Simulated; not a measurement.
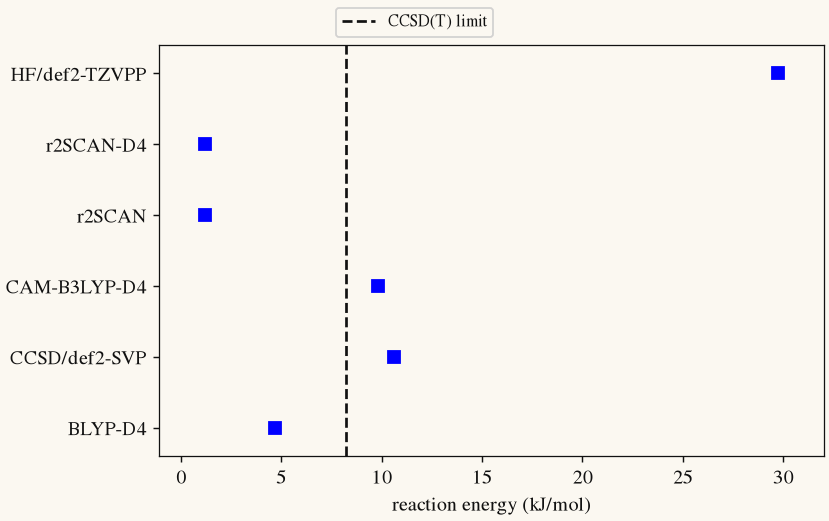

Electronic reaction energy of CH₈BNSi (BCN[SiH3]) + GeNH₅ ([NH2][GeH3]) → CH₈BGeN (BC[NH][GeH3]) + SiNH₅ (N[SiH3]) (SMILES in brackets) at several levels (functionals in def2-TZVPP unless a basis is named), isolated molecules at PBE0-D4 triple-zeta geometries, minima by their frequencies, no zero-point or thermal terms. The line is frozen-core CCSD(T) at the basis limit (MP2 extrapolated from triple and quadruple zeta, plus CCSD(T) less MP2 in a smaller set). No dispersion term is added to r2SCAN. The distance of CCSD/def2-SVP to the limit includes basis error.

### What do zero-point energy and temperature add?

Zero-point change −1.0 kJ/mol; at 298.15 K and 1 bar the CCSD(T) limit plus thermal terms gives an enthalpy of reaction of 6.0 and a free energy of 10.3 kJ/mol (harmonic PBE0-D4 modes, ideal gas).

### Give the values.

| level | kJ/mol | less CCSD(T) limit |
| --- | --- | --- |
| HF/def2-TZVPP | 29.7 | 21.5 |
| r2SCAN-D4 | 1.2 | −7.1 |
| r2SCAN | 1.2 | −7.1 |
| CAM-B3LYP-D4 | 9.8 | 1.6 |
| CCSD/def2-SVP | 10.6 | 2.4 |
| BLYP-D4 | 4.7 | −3.6 |
| CCSD(T) limit | 8.2 | 0.0 |

Known limits of this run: no scalar relativity up to krypton; outer-core shells are correlated without core-valence functions, which makes the correlated values less sure; one conformer of each flexible molecule.
